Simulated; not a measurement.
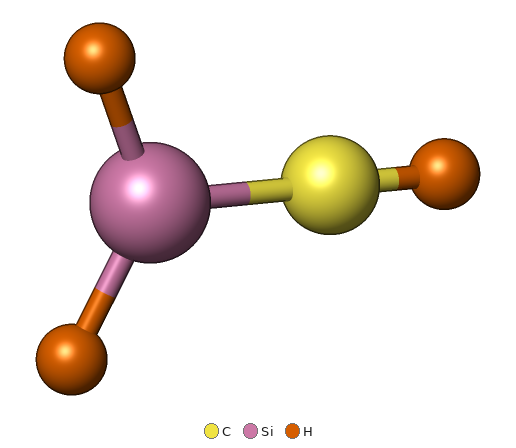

State: charge +1, singlet. The computed structure is the end point of a PBE0-D4/def2-TZVP optimisation. No frequency run is at hand to confirm it as a minimum. Level of theory: RKS PBE0-D4/def2-TZVPP.

What is the HOMO energy (Kohn–Sham orbital)?

Answer. −14.14 eV.

Give the HOMO–LUMO gap at this level.

Answer. 3.07 eV.

Run time: the PBE0-D4/def2-TZVPP run behind this (5 atoms in its input) took 0.65 s of wall time on 2 threads of Intel Xeon at 2.6 GHz. The host was shared with other jobs. The program was a development build.
